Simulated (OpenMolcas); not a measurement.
Run report: NS, excited-state calculation (part 1 of 3)

NS (Mononitrogen monosulfide), multiplicity 2, computed with CASPT2/ANO-R1, sfX2C (OpenMolcas 26.06).

The geometry comes from this level: PBE0-D4/def2-TZVP.

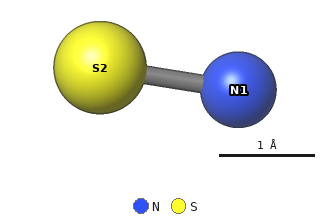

**Figure 1.** The structure as given in the input (ball-and-stick view, seen at an oblique angle; atoms are numbered from 1 in the order of the input).

## Input file
```
&GATEWAY
 Coord=struct.xyz
 Basis=ANO-R1
 Group=NoSym
 RICD

&SEWARD

&RASSCF
 FileOrb=$CurrDir/step2.RasOrb
 Spin=2
 Nactel=3 0 0
 Inactive=10
 Ras2=3
 CIRoot=2 2 1
 OrbListing=Few
 OrbAppear=Compact

&CASPT2
 RMultistate=all
 IPEA=0.25
 Imaginary=0.2
```

## File struct.xyz
```
2

N      0.000000     0.000000    -0.011220
S      0.000000     0.000000     1.474400
```

Run as:
```bash
export MOLCAS_MEM=1860
pymolcas step6.inp > step6.log
```

## Log
```
--- Start Module: gateway ---

                                              &GATEWAY

                       available to each process: 1.9 GB of memory, 1 thread

++    Symmetry information:
      ---------------------

                    Character Table for C1

                             E
                    a        1  x, y, xy, Rz, z, xz, Ry, yz, Rx, I
--

++    Basis set information:
      ----------------------

      Basis set label: N.ANO-R...3S2P1D.

      Electronic valence basis set:
      ------------------
      Associated Effective Charge   7.000000 au
      Associated Actual Charge      7.000000 au
      Nuclear Model: Finite nucleus - Gaussian distribution
        Gaussian exponent, Xi/bohr**(-2):  6.28656E+08

      Shell  nPrim  nBasis  Cartesian Spherical Contaminant
         s      13       3        X
         p       8       2        X
         d       4       1                 X

      Basis set label: S.ANO-R...4S3P1D.

      Electronic valence basis set:
      ------------------
      Associated Effective Charge  16.000000 au
      Associated Actual Charge     16.000000 au
      Nuclear Model: Finite nucleus - Gaussian distribution
        Gaussian exponent, Xi/bohr**(-2):  4.04080E+08

      Shell  nPrim  nBasis  Cartesian Spherical Contaminant
         s      17       4        X
         p      11       3        X
         d       7       1                 X
--

++    Molecular structure info:
      -------------------------

                    ************************************************
                    **** Cartesian Coordinates / bohr, angstrom ****
                    ************************************************

     Center  Label                x              y              z                     x              y              z
        1      N1               0.000000       0.000000      -0.021203              0.000000       0.000000      -0.011220
        2      S2               0.000000       0.000000       2.786212              0.000000       0.000000       1.474400
--

            Nuclear Potential Energy             39.89435224 au

--- Stop Module: gateway /rc=_RC_ALL_IS_WELL_ ---

--- Start Module: seward ---

                                              &SEWARD

                       available to each process: 1.9 GB of memory, 1 thread

               SEWARD will generate:
                  Multipole Moment integrals up to order  2
                  Kinetic Energy integrals
                  Nuclear Attraction integrals (finite nuclei - Gaussian type)
                  One-Electron Hamiltonian integrals
                  Velocity integrals
                  Relativistic X2C integrals
                  Orbital angular momentum around (  0.0000   0.0000   1.9311 )
                  Velocity quadrupole around (  0.0000   0.0000   1.9311 )
                  Atomic mean-field integrals
                  RI decomposed two-electron repulsion integrals stored Cholesky style
                   - acCD auxiliary basis
                   - CD Threshold:   1.00E-04

                   Integrals are discarded if absolute value <: 1.00E-14
                   Integral cutoff threshold is set to       <: 1.00E-16

            Nuclear Potential Energy             39.89435224 au

      Basis set specifications :
      Symmetry species         a
      Basis functions           32

--- Stop Module: seward /rc=_RC_ALL_IS_WELL_ ---

--- Start Module: rasscf ---

                                              &RASSCF

                       available to each process: 1.9 GB of memory, 1 thread

      Header of the ONEINT file:
      --------------------------

      OrdInt status: non-squared

      Cartesian coordinates in angstrom:
      -----------------------------------------------------
      No.  Label        X            Y            Z
      -----------------------------------------------------
       1   N1         0.00000000   0.00000000  -0.01122000
       2   S2         0.00000000   0.00000000   1.47440000
      -----------------------------------------------------
      Nuclear repulsion energy =   39.89435224

++    Wave function specifications:
      -----------------------------

      Number of closed shell electrons          20
      Number of electrons in active shells       3
      Max number of holes in RAS1 space          0
      Max nr of electrons in RAS3 space          0
      Number of inactive orbitals               10
      Number of active orbitals                  3
      Number of secondary orbitals              19
      Spin quantum number                      0.5
      State symmetry                             1
--

++    Orbital specifications:
      -----------------------

      Symmetry species                           1
                                                 a
      Frozen orbitals                            0
      Inactive orbitals                         10
      Active orbitals                            3
      RAS1 orbitals                              0
      RAS2 orbitals                              3
      RAS3 orbitals                              0
      Secondary orbitals                        19
      Deleted orbitals                           0
      Number of basis functions                 32
--

++    CI expansion specifications:
      ----------------------------

      Number of CSFs                             8
      Number of determinants                     9
      Number of root(s) required                 2
      Root chosen for geometry opt.              2
      CI roots used                              1     2
      weights                                0.500 0.500
      highest root included in the CI            2
      max. size of the explicit Hamiltonian      8
--

++    Optimization specifications:
      ----------------------------

      RASSCF algorithm: LK RI/DF
      Maximum number of macro iterations       200
      Maximum number of SX iterations          100
      Threshold for RASSCF energy            1.000E-08
      Threshold for max MO rotation          1.000E-01
      Threshold for max BLB element          1.000E-04
      Level shift parameter                  5.000E-01
      Make Quasi-Newton update
--

      The MO-coefficients are taken from the file:
      step2.RasOrb
      Title: RASSCF average (pseudo-natural) orbitals

      Total molecular charge    0.00

      ************************************************************************************************************************
      *                                            Wave function control section                                             *
      ************************************************************************************************************************

                                         RASSCF iterations: Energy and convergence statistics
                                         ----------------------------------------------------

          iter iter root      energy       change     param      element    value   shift minimum  type update hh:mm:ss
 Nr of preliminary CI iterations:   1
        1   1    3    0  -452.94690123    0.00E+00   1.47E-05    8  16 1  3.57E-06   0.35   0.00    SX    NO    0:00:00
        2   1    3    0  -452.94690123   -7.08E-11   1.04E-05    8  16 1  1.96E-06   0.35   0.00    SX    NO    0:00:00
        3   1    3    0  -452.94690123   -2.29E-11   7.30E-06    8  16 1  1.05E-06   0.35   0.00    SX    NO    0:00:00
        4   1    3    0  -452.94690123   -1.07E-11   5.14E-06    8  16 1  6.17E-07   0.35   0.00    SX    NO    0:00:00
      Convergence after  4 iterations
        5   1    3    0  -452.94690123   -3.47E-12   5.14E-06   11  32 1 -3.53E-07   0.35   0.00    SX    NO    0:00:00

      ************************************************************************************************************************
                                                      Wave function printout:
                       occupation of active orbitals, and spin coupling of open shells (u,d: Spin up or down)
      ************************************************************************************************************************

      Note: transformation to natural orbitals
      has been made, which may change the order of the CSFs.

      printout of CI-coefficients larger than  0.05 for root  1
      energy=    -453.044482
      conf/sym  111     Coeff  Weight
             1  2u0   0.99657 0.99315
             8  0u2   0.07242 0.00525

      printout of CI-coefficients larger than  0.05 for root  2
      energy=    -452.849321
      conf/sym  111     Coeff  Weight
             2  u20  -0.99836 0.99673
             5  02u   0.05220 0.00272

      Natural orbitals and occupation numbers for root  1
      sym 1:   1.989262   1.000000   0.010738

      Natural orbitals and occupation numbers for root  2
      sym 1:   1.000183   1.998911   0.000906

      ************************************************************************************************************************
      *                                                    Final results                                                     *
      ************************************************************************************************************************

++    Final optimization conditions:
      ------------------------------

      Average CI energy                            -452.94690123
      RASSCF energy for state  2                   -452.84932061
      Super-CI energy                                -0.00000000
      RASSCF energy change                           -0.00000000
      Max change in MO coefficients               7.580E-06
      Max non-diagonal density matrix element     5.135E-06
      Maximum BLB matrix element                 -3.535E-07
      (orbital pair  11,  32 in symmetry   1)
      Norm of electronic gradient            5.848E-02
--

      Final state energy(ies):
      ------------------------

::    RASSCF root number  1 Total energy:   -453.04448186
::    RASSCF root number  2 Total energy:   -452.84932061

++    Molecular orbitals:
      -------------------

      Pseudonatural active orbitals and approximate occupation numbers

      MOLECULAR ORBITALS FOR SYMMETRY SPECIES 1: a

      INDEX  ENERGY  OCCUPATION COEFFICIENTS ...
          1  -92.3196    2.0000
                15 S2     1s     ( 0.9987)
          2  -15.6584    2.0000
                 1 N1     1s     ( 1.0001)
          3   -9.0778    2.0000
                16 S2     2s     ( 0.9987)
          4   -6.7104    2.0000
                25 S2     2pz    ( 0.9999)
          5   -6.7071    2.0000
                19 S2     2px    ( 0.9962)
          6   -6.7030    2.0000
                22 S2     2py    ( 0.9962)
          7   -1.2295    2.0000
                 2 N1     2s     ( 0.6110)   8 N1     2pz    ( 0.1861)  17 S2     3s     ( 0.4605)  26 S2     3pz    (-0.1640)

          8   -0.7655    2.0000
                 2 N1     2s     (-0.4448)  17 S2     3s     ( 0.8064)  26 S2     3pz    ( 0.3917)
          9   -0.5131    2.0000
                 6 N1     2py    (-0.3901)  23 S2     3py    (-0.8172)
         10   -0.4959    2.0000
                 4 N1     2px    ( 0.5619)  20 S2     3px    ( 0.6424)  31 S2     3d1+   (-0.1055)
         11   -0.4573    1.4927
                 2 N1     2s     ( 0.5077)   8 N1     2pz    (-0.7241)  17 S2     3s     ( 0.1031)  26 S2     3pz    ( 0.4025)

         12   -0.2433    1.4995
                 6 N1     2py    (-0.9104)   7 N1     3py    (-0.1144)  23 S2     3py    ( 0.6394)  29 S2     3d1-   ( 0.1216)

         13    0.7571    0.0079
                 8 N1     2pz    (-0.4319)   9 N1     3pz    ( 0.5691)  12 N1     3d0    ( 0.3782)  16 S2     2s     (-0.1028)
                18 S2     4s     (-0.2592)  26 S2     3pz    (-0.4024)  27 S2     4pz    ( 0.1978)  30 S2     3d0    (-0.1464)

         14    0.0368    0.0000
                 4 N1     2px    (-0.7861)   5 N1     3px    (-0.2001)  20 S2     3px    ( 0.8332)  21 S2     4px    ( 0.1694)
                31 S2     3d1+   ( 0.1408)
         15    0.1345    0.0000
                 2 N1     2s     (-0.5131)   3 N1     3s     (-1.4543)  16 S2     2s     ( 0.1247)  17 S2     3s     ( 0.6051)
                18 S2     4s     ( 1.5805)
--

      Von Neumann Entropy (Root   1) =  0.54821

      Mulliken population analysis for root number:  1
      -----------------------------------------------

++    Molecular charges:
      ------------------

      Mulliken charges per centre and basis function type
      ---------------------------------------------------

                N1      S2
      1s       2.0002  2.0000
      2s       1.7428  2.0001
      2px      0.8427  2.0000
      2pz      1.3203  2.0001
      2py      1.1819  2.0000
      3s       0.0326  1.7749
      3px      0.0340  1.0421
      3pz      0.0147  0.9464
      3py     -0.0122  1.7513
      4s       0.0000  0.0385
      3d2+     0.0001  0.0001
      3d1+     0.0213  0.0637
      3d0      0.0197  0.0721
      3d1-     0.0144  0.0610
      3d2-     0.0000  0.0000
      4px      0.0000  0.0038
      4pz      0.0000  0.0374
      4py      0.0000 -0.0042
      Total    7.2126 15.7874

      N-E     -0.2126  0.2126

      Total electronic charge=   23.000000

      Total            charge=   -0.000000
--

      Expectation values of various properties for root number:  1
      -----------------------------------------------------------

++    Molecular properties:
      ---------------------

      Charge (e):
                      =   -0.0000
      Dipole Moment (debye):
      Origin of the operator (angstrom)=    0.0000    0.0000    1.0219
                   X= -4.3393E-08               Y=  1.0115E-09               Z=  1.9825E+00           Total=  1.9825E+00
      Quadrupole Moment (debye*angstrom):
      Origin of the operator (angstrom)=    0.0000    0.0000    1.0219
                  XX= -1.7103E+01              XY=  1.7949E-01              XZ=  2.7761E-08              YY= -1.9133E+01
                  YZ=  7.9135E-09              ZZ= -1.8713E+01
      In traceless form (debye*angstrom)
                  XX=  1.8199E+00              XY=  2.6923E-01              XZ=  4.1642E-08              YY= -1.2248E+00
                  YZ=  1.1870E-08              ZZ= -5.9505E-01
--

      Mulliken spin population analysis for root number:  1
      ---------------------------------------------------

++    Molecular charges:
      ------------------

      Mulliken spin population per centre and basis function type
      ---------------------------------------------------

                N1      S2
      1s      -0.0000  0.0000
      2s       0.0002  0.0000
      2px      0.0055  0.0000
      2pz     -0.0030  0.0000
      2py      0.7159  0.0000
      3s       0.0001 -0.0000
      3px     -0.0001  0.0019
      3pz      0.0001  0.0015
      3py     -0.0131  0.2490
      4s       0.0000  0.0005
      3d2+     0.0000  0.0000
      3d1+    -0.0000  0.0004
      3d0      0.0003 -0.0001
      3d1-    -0.0014  0.0515
      3d2-     0.0000  0.0000
      4px      0.0000 -0.0001
      4pz      0.0000  0.0005
      4py      0.0000 -0.0096
      Total    0.7045  0.2955

      Total electronic spin=    1.000000
--

      LoProp population analysis for root number:  1
      -----------------------------------------------

++    LoProp analysis:
      ----------------

++    Static properties:
      ------------------

      LoProp Charges per center

                   N1       S2
      Nuclear      7.0000  16.0000
      Electronic  -7.3026 -15.6974

      Total       -0.3026   0.3026
--

      Natural Bond Order analysis for root number:  1

++    Natural Bond Order analysis
      ---------------------------
      Based on LoProp computed density
      -------------------------------------------------------------------------------------
      Atom A       Atom B       Bond Order
        N1           S2             0.777
      -------------------------------------------------------------------------------------
      NBO located      1.553 electrons involved in    1 bonds.
      NBO located      0.998 non-bonded electrons on atom N1
      NBO located      0.996 non-bonded electrons on atom S2
      NBO located      0.998 non-bonded electrons on atom S2
      NBO located      1.000 non-bonded electrons on atom S2
      NBO located      0.999 non-bonded electrons on atom S2
      NBO located      1.000 non-bonded electrons on atom S2
      The remaining    4.600 electrons are to be considered as diffuse
--

--

      Von Neumann Entropy (Root   2) =  0.50578

      Mulliken population analysis for root number:  2
      -----------------------------------------------

++    Molecular charges:
      ------------------

      Mulliken charges per centre and basis function type
      ---------------------------------------------------

                N1      S2
      1s       2.0002  2.0000
      2s       1.5495  2.0001
      2px      0.8482  2.0000
      2pz      0.7837  2.0000
      2py      1.8971  2.0000
      3s       0.0225  1.7730
      3px      0.0339  1.0441
      3pz      0.0120  0.7598
      3py     -0.0253  2.0001
      4s       0.0000  0.0095
      3d2+     0.0000  0.0001
      3d1+     0.0213  0.0641
      3d0      0.0106  0.0730
      3d1-     0.0130  0.1125
      3d2-     0.0000  0.0000
      4px      0.0000  0.0037
      4pz      0.0000  0.0070
      4py      0.0000 -0.0138
      Total    7.1667 15.8333

      N-E     -0.1667  0.1667

      Total electronic charge=   23.000000

      Total            charge=   -0.000000
--
```

The OpenMolcas run behind this (2 atoms in its input) took 2.8 s of wall time on one thread of Arm Neoverse V2. The host was shared with other jobs.
